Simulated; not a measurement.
# Single-point calculation of ScIr

The run: single-point calculation of ScIr (slab, 10 atoms in the cell). Method and program: DFT, PBE, plane waves, PAW.

The run did not end well.

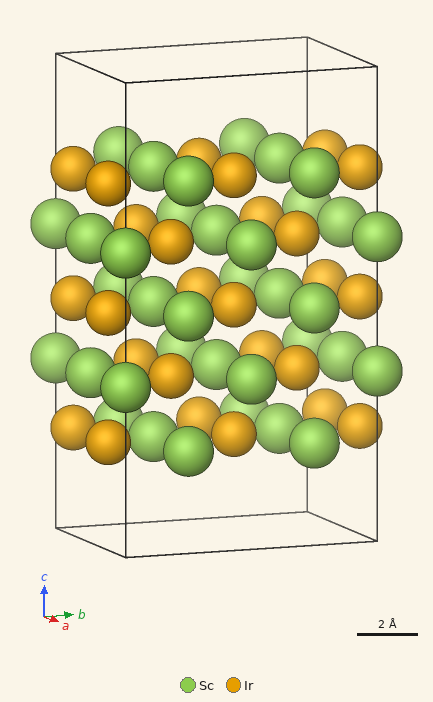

Fig. 1: The structure (spheres-only view of the 2 × 2 repeat of the cell, with the vacuum cut short, seen slightly off an axis).

What the run reported

| quantity | value |
| --- | --- |
| outcome | stopped at the time limit |
| hardware | 4 threads of Arm Neoverse V2, 24 GiB of memory available, shared host |
| wall time | 2.4 min (CPU time 9.5 min) |
| peak memory | 2.5 GiB |

Diagnosis

Settings chosen away from the usual ones: accuracy set to medium; magnetization set to {"spin_polarized": true}; basis.ecutwfc removed. The run was cut off by its time limit, so the output is incomplete.

Input file
```yaml
crystal:
  lattice:
    - [3.2285633914, 0.0, 0.0]
    - [0.0, 4.5658781351, 0.0]
    - [0.0, 0.0, 24.1317562703]
  atoms:
    - { symbol: Sc, position: [0.0, 0.5, 0.3081726288], spin: 0.5 }
    - { symbol: Ir, position: [0.5, 0.0, 0.3163385957], spin: 0.5 }
    - { symbol: Sc, position: [0.0, 0.0, 0.4046624519], spin: 4.0 }
    - { symbol: Ir, position: [0.5, 0.5, 0.4047517489], spin: -1.0 }
    - { symbol: Sc, position: [0.0, 0.5, 0.5000000017], spin: 1.0 }
    - { symbol: Ir, position: [0.5, 0.0, 0.5000000035], spin: 2.0 }
    - { symbol: Sc, position: [0.0, 0.0, 0.5953375485], spin: -4.0 }
    - { symbol: Ir, position: [0.5, 0.5, 0.5952482537], spin: -0.5 }
    - { symbol: Sc, position: [0.0, 0.5, 0.6918273674], spin: -2.0 }
    - { symbol: Ir, position: [0.5, 0.0, 0.6836613999], spin: -2.0 }
kpoints:
  mp_grid: { grid: [11, 8, 1] }
hamiltonian:
  xc: pbe
scf:
  occupations: { method: gaussian, width: 0.1 }
output:
  forces: true
  eigenvalues: true
efield:
  axis: 3
  dipole_correction: true
  ramp_width: 0.04
accuracy: medium
magnetization:
  spin_polarized: true
```

Run as:
```bash
dft run input.yaml --threads 4 --pin off --max-ram 10240MiB --backend cpu --events-out ev --progress --plain --runs-dir out
```

Output
```
Warning: where an SCF of this run starts from atoms to list the orders of its open shells, Sc (site 2, from 0) starts with 1.00 μB on its 3d shell, in the place of the 4.00 μB that the deck gives it: its open shells can hold no more by Hund's first rule. To start from spheres of the given moment, type scf.initial_density.shell_occupations: []
Warning: where an SCF of this run starts from atoms to list the orders of its open shells, Sc (site 6, from 0) starts with -1.00 μB on its 3d shell, in the place of the -4.00 μB that the deck gives it: its open shells can hold no more by Hund's first rule. To start from spheres of the given moment, type scf.initial_density.shell_occupations: []
Warning: where an SCF of this run starts from atoms to list the orders of its open shells, Sc (site 8, from 0) starts with -1.00 μB on its 3d shell, in the place of the -2.00 μB that the deck gives it: its open shells can hold no more by Hund's first rule. To start from spheres of the given moment, type scf.initial_density.shell_occupations: []
Engine: dft, aarch64-unknown-linux-gnu
Pseudopotentials: kind: paw
Pseudopotential: Sc, paw, valence charge 11, recommended cutoff 420 eV (normal), Sc.paw
Pseudopotential: Ir, paw, valence charge 17, recommended cutoff 420 eV (normal), Ir.paw
Functional definition: PBE
  parameter kappa = 0.804
  parameter beta = 0.06672455060314922
  exchange = pbe_x(kappa = kappa, mu = beta*pi^2/3)
  correlation = pbe_c(beta = beta)
Crystal: 10 atoms, lattice volume = 355.732 Å³
Basis set: ecut = 420 eV, 6985 PW (Γ), exchange–correlation on 48×64×324 points (8 copies of the dense FFT grid, shifted against one another)
Bands: 95, of which v1, the nominal top of the filled ones, is band 70 counted from 1 (69 counted from 0)
Symmetry: 4 space group operations
k-points: 30 of 88
Non-local potential: Sc, projectors of the file, l = 0: 3, l = 1: 2, l = 2: 3, l = 3: 1
Non-local potential: Ir, projectors of the file, l = 0: 3, l = 1: 2, l = 2: 2, l = 3: 1
PAW form: soft (Blöchl's): semilocal exchange-correlation on the pseudo side does not see the compensation charge
PAW one-centre angular grid: Sc, 590 points (default); XC on 64 Gauss nodes
PAW one-centre angular grid: Ir, 590 points (default); XC on 64 Gauss nodes
Initial density: superposition of atomic densities (neutral atoms: chi_scale 0, normalization atom)
Starting moments: Σ|m| = 17.5 μB on 10 of 10 sites
Initial wavefunctions: pseudopotential atomic-orbital guess
Functional: x = pbe(κ = 0.804, μ = 0.2195149727645171), c = pbe(β = 0.06672455060314922)
SCF iter   1: F=—  HF=-70363.369422 eV  |F-HF|=—  |Δ(HF+E_count)|=         —  Δρ=3.78e-2 (↑3.78e-2 ↓3.70e-2)  dr2=2.37e1  dr2_m=3.61e0  M=-0.272 μB ∫|m|=1.152 μB  β_m=0.60  ethr=3.10e-3  p=-0.000 e·Å  D=-1.54e-12 V/Å  ΔV_dip=0.00 eV  dr2_dipole=2.83e-4  V_vac-E_F(+/−)=7.41/7.41 eV  ⟨swp⟩=7.3  Hψ=23111  notcnv=0  defer=35
Mixer restart at iter 1: flushing history
efield: sawtooth ramp at fractional position 0.9800 (placed from the atoms, in the widest stretch of the axis that holds none; the zero of the levels goes with the place), width 0.0400; the density the first Hamiltonian is built on has a dipole p = -0.000 e·Å; the dipole correction subtracts the counter field D = -1.54e-12 V/Å, which shifts the + side's vacuum level by +0.00 eV against the − side's; the planar-averaged density in the ramp window peaks in size at 1.3e-6 e/Å³
preconditioner: auto → LDOS  [metal: Δε(μ)=0.004 eV  Ē_g=5.742 eV  σ=0.100 eV  W_gap=0.02  n_scr=64 (ndim 8)  ℏωp=15.3 eV  f_vac=0.459  D(μ)=6.80/eV (n_scr^D=32)]
spin=Collinear: LDOS preconditioning applied to the charge; magnetization (m = ρ↑ − ρ↓) channel mixes plain (no charge-response kernel on spin).
SCF iter   2: F=—  HF=-70362.456896 eV  |F-HF|=—  |Δ(HF+E_count)|=   9.13e-1  Δρ=1.90e-2 (↑1.90e-2 ↓1.90e-2)  dr2=6.63e0  dr2_m=8.33e-1  M=-0.105 μB ∫|m|=0.386 μB  β_m=0.45  ethr=3.10e-3  p=0.008 e·Å  D=3.91e-3 V/Å  ΔV_dip=-0.09 eV  dr2_dipole=5.83e-4  V_vac-E_F(+/−)=6.26/6.36 eV  ⟨swp⟩=2.0  Hψ=8370  notcnv=0  defer=1061
density mixer auto → msr1: a metal under ldos (density of states about μ 1.15 of a free-electron gas's, 64 screened modes)
SCF iter   3: F=—  HF=-70362.246379 eV  |F-HF|=—  |Δ(HF+E_count)|=   2.11e-1  Δρ=3.75e-3 (↑3.75e-3 ↓3.63e-3)  dr2=2.12e-1  dr2_m=1.28e-2  M=0.003 μB ∫|m|=0.329 μB  β_m=0.55  ethr=3.10e-3  p=0.009 e·Å  D=4.53e-3 V/Å  ΔV_dip=-0.11 eV  dr2_dipole=2.56e-3  V_vac-E_F(+/−)=4.77/4.88 eV  ⟨swp⟩=2.1  Hψ=7680  notcnv=0  defer=1061
SCF iter   4: F=—  HF=-70362.353099 eV  |F-HF|=—  |Δ(HF+E_count)|=   1.07e-1  Δρ=2.36e-3 (↑2.22e-3 ↓2.36e-3)  dr2=3.13e-2  dr2_m=1.17e-2  M=0.002 μB ∫|m|=0.161 μB  β_m=0.68  ethr=1.52e-4  p=0.003 e·Å  D=1.73e-3 V/Å  ΔV_dip=-0.04 eV  dr2_dipole=3.86e-7  V_vac-E_F(+/−)=4.39/4.43 eV  ⟨swp⟩=2.5  Hψ=9027  notcnv=0  defer=1024
SCF iter   5: F=—  HF=-70362.389802 eV  |F-HF|=—  |Δ(HF+E_count)|=   3.67e-2  Δρ=6.39e-4 (↑6.39e-4 ↓5.65e-4)  dr2=8.73e-3  dr2_m=5.15e-4  M=-0.004 μB ∫|m|=0.029 μB  β_m=0.68  ethr=2.23e-5  p=0.000 e·Å  D=1.64e-4 V/Å  ΔV_dip=-0.00 eV  dr2_dipole=1.78e-4  V_vac-E_F(+/−)=4.26/4.27 eV  ⟨swp⟩=2.0  Hψ=7868  notcnv=0  defer=1024
SCF iter   6: F=—  HF=-70362.389751 eV  |F-HF|=—  |Δ(HF+E_count)|=   5.07e-5  Δρ=2.70e-4 (↑2.32e-4 ↓2.70e-4)  dr2=1.60e-3  dr2_m=9.67e-5  M=-0.003 μB ∫|m|=0.014 μB  β_m=0.71  ethr=6.24e-6  p=-0.000 e·Å  D=-2.36e-6 V/Å  ΔV_dip=0.00 eV  dr2_dipole=2.41e-5  V_vac-E_F(+/−)=4.22/4.22 eV  ⟨swp⟩=2.0  Hψ=7583  notcnv=0  defer=1024
SCF iter   7: F=—  HF=-70362.389782 eV  |F-HF|=—  |Δ(HF+E_count)|=   3.03e-5  Δρ=8.64e-5 (↑8.64e-5 ↓7.63e-5)  dr2=1.09e-4  dr2_m=5.98e-6  M=-0.001 μB ∫|m|=0.007 μB  β_m=0.68  ethr=1.14e-6  p=0.000 e·Å  D=9.13e-6 V/Å  ΔV_dip=-0.00 eV  dr2_dipole=5.54e-7  V_vac-E_F(+/−)=4.19/4.19 eV  ⟨swp⟩=2.2  Hψ=7945  notcnv=0  defer=1024
SCF iter   8: F=—  HF=-70362.389802 eV  |F-HF|=—  |Δ(HF+E_count)|=   2.01e-5  Δρ=2.56e-5 (↑2.56e-5 ↓2.35e-5)  dr2=1.63e-5  dr2_m=4.52e-7  M=-0.001 μB ∫|m|=0.004 μB  β_m=0.69  ethr=7.80e-8  p=0.000 e·Å  D=5.06e-6 V/Å  ΔV_dip=-0.00 eV  dr2_dipole=3.22e-8  V_vac-E_F(+/−)=4.18/4.18 eV  ⟨swp⟩=3.0  Hψ=9827  notcnv=0  defer=1024
SCF iter   9: F=—  HF=-70362.389809 eV  |F-HF|=—  |Δ(HF+E_count)|=   7.76e-6  Δρ=1.23e-5 (↑1.23e-5 ↓1.21e-5)  dr2=3.78e-6  dr2_m=1.40e-7  M=-0.000 μB ∫|m|=0.002 μB  β_m=0.65  ethr=1.16e-8  p=0.000 e·Å  D=8.41e-6 V/Å  ΔV_dip=-0.00 eV  dr2_dipole=5.19e-8  V_vac-E_F(+/−)=4.18/4.18 eV  ⟨swp⟩=2.1  Hψ=7808  notcnv=0  defer=1024
SCF iter  10: F=—  HF=-70362.389811 eV  |F-HF|=—  |Δ(HF+E_count)|=   1.29e-6  Δρ=5.33e-6 (↑5.04e-6 ↓5.33e-6)  dr2=5.78e-7  dr2_m=4.93e-8  M=-0.000 μB ∫|m|=0.002 μB  β_m=0.68  ethr=2.70e-9  p=0.000 e·Å  D=4.96e-7 V/Å  ΔV_dip=-0.00 eV  dr2_dipole=1.37e-8  V_vac-E_F(+/−)=4.18/4.18 eV  ⟨swp⟩=2.0  Hψ=7585  notcnv=0  defer=1024
SCF iter  11: F=—  HF=-70362.389811 eV  |F-HF|=—  |Δ(HF+E_count)|=   3.27e-7  Δρ=2.75e-6 (↑2.75e-6 ↓2.40e-6)  dr2=5.45e-8  dr2_m=1.57e-8  M=-0.000 μB ∫|m|=0.001 μB  β_m=0.75  ethr=4.13e-10  p=0.000 e·Å  D=7.73e-7 V/Å  ΔV_dip=-0.00 eV  dr2_dipole=3.34e-9  V_vac-E_F(+/−)=4.17/4.17 eV  ⟨swp⟩=2.2  Hψ=7551  notcnv=0  defer=1024
SCF iter  12: F=—  HF=-70362.389811 eV  |F-HF|=—  |Δ(HF+E_count)|=   8.21e-8  Δρ=1.46e-6 (↑1.28e-6 ↓1.46e-6)  dr2=1.05e-8  dr2_m=5.13e-9  M=-0.000 μB ∫|m|=0.001 μB  β_m=0.85  ethr=3.90e-11  p=0.000 e·Å  D=3.01e-8 V/Å  ΔV_dip=-0.00 eV  dr2_dipole=1.26e-9  V_vac-E_F(+/−)=4.17/4.17 eV  ⟨swp⟩=3.0  Hψ=8902  notcnv=0  defer=1024
SCF iter  13: F=—  HF=-70362.389811 eV  |F-HF|=—  |Δ(HF+E_count)|=   2.27e-8  Δρ=7.22e-7 (↑7.22e-7 ↓6.69e-7)  dr2=4.90e-9  dr2_m=1.28e-9  M=-0.000 μB ∫|m|=0.000 μB  β_m=0.90  ethr=7.50e-12  p=-0.000 e·Å  D=-1.70e-7 V/Å  ΔV_dip=0.00 eV  dr2_dipole=6.83e-10  V_vac-E_F(+/−)=4.17/4.17 eV  ⟨swp⟩=3.1  Hψ=10085  notcnv=0  defer=1024
SCF iter  14: F=—  HF=-70362.389811 eV  |F-HF|=—  |Δ(HF+E_count)|=   5.17e-9  Δρ=3.48e-7 (↑3.48e-7 ↓3.36e-7)  dr2=2.18e-9  dr2_m=2.18e-10  M=-0.000 μB ∫|m|=0.000 μB  β_m=0.87  ethr=3.50e-12  p=0.000 e·Å  D=1.40e-7 V/Å  ΔV_dip=-0.00 eV  dr2_dipole=5.19e-11  V_vac-E_F(+/−)=4.17/4.17 eV  ⟨swp⟩=10.3  Hψ=27770  notcnv=0
SCF iter  15: F=-70362.389811 eV  HF=-70362.389811 eV  |F-HF|=4.37e-11  |Δ(HF+E_count)|=  2.76e-10  Δρ=1.50e-7 (↑1.42e-7 ↓1.50e-7)  dr2=2.43e-10  dr2_m=4.00e-11  M=-0.000 μB ∫|m|=0.000 μB  ethr=1.56e-12  p=-0.000 e·Å  D=-7.38e-8 V/Å  ΔV_dip=0.00 eV  dr2_dipole=5.29e-12  V_vac-E_F(+/−)=4.17/4.17 eV  ⟨swp⟩=3.4  Hψ=10899  notcnv=0
SCF 1 converged in 15 iterations: F = -70362.389811 eV  dr2 = 2.43e-10
```

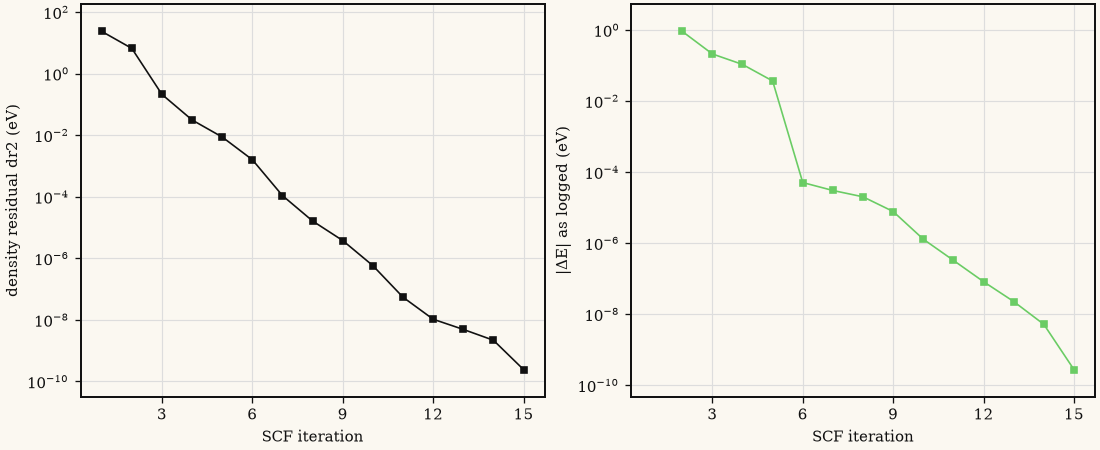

Fig. 2: Convergence of the self-consistent field: density residual dr2 and size of the energy change against the SCF iteration. The run ended after 15 iterations.

```
  greatest PAW one-centre occupation: 1.000 electrons in one spin orbital (limit 2), on the Ir atom at site 7 (counted from 0), in its partial waves of l = 0
```
